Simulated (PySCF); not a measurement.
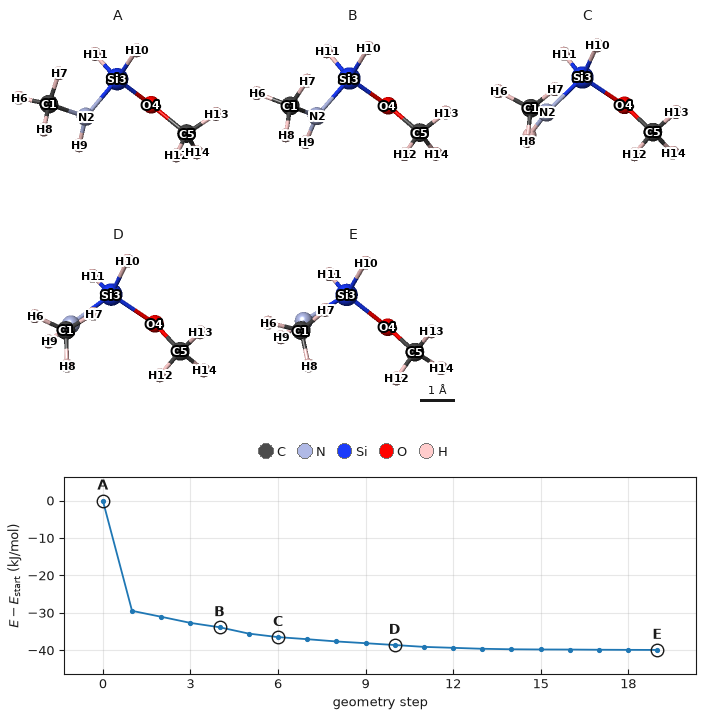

Frames of a relaxation of C₂H₉NOSi, marked on the history of the run. The picture is a ball-and-stick view, seen at a tilt.

The start comes from GFN2-xTB. Its atoms were then displaced at random by about 0.01 Å.

Theory: PBE0-D3(BJ)/def2-SVP geometry optimisation, gas phase in PySCF 2.14.0, density-fitted response routines. 

Describe the path.

After 19 geometry steps the energy has fallen by 39.9 kJ/mol. The atom that moves furthest after the best rigid fit is H9 (1.43 Å). Largest moves by element: H 1.43 Å, N 0.84 Å, C 0.57 Å, Si 0.46 Å, O 0.13 Å. Near-neighbour distances that change, for instance: Si3–O4 1.570 → 1.670 Å, C1–H6 1.061 → 1.104 Å, Si3–H10 1.464 → 1.497 Å, C5–H12 1.080 → 1.106 Å. Bond angles that change, for instance: N2–Si3–H11 117.7° → 109.0°, O4–Si3–H10 115.5° → 108.3°, N2–Si3–O4 109.7° → 116.6°. Among other motions, groups turn about O4–C5 by about 20°. From step 0 to 4: H7 moves most (0.48 Å), energy −33.8 kJ/mol. From step 4 to 6: H7 moves most (0.45 Å), energy −2.63 kJ/mol. From step 6 to 10: H9 moves most (0.48 Å), energy −2.11 kJ/mol. From step 10 to 19: H8 moves most (0.21 Å), energy −1.32 kJ/mol.

Run time: the PBE0-D3(BJ)/def2-SVP geometry optimisation behind this (14 atoms in its input) took 1.8 min on one thread of Arm Neoverse V1, with a peak memory of 0.51 GiB. The host was shared, so the time is rough.
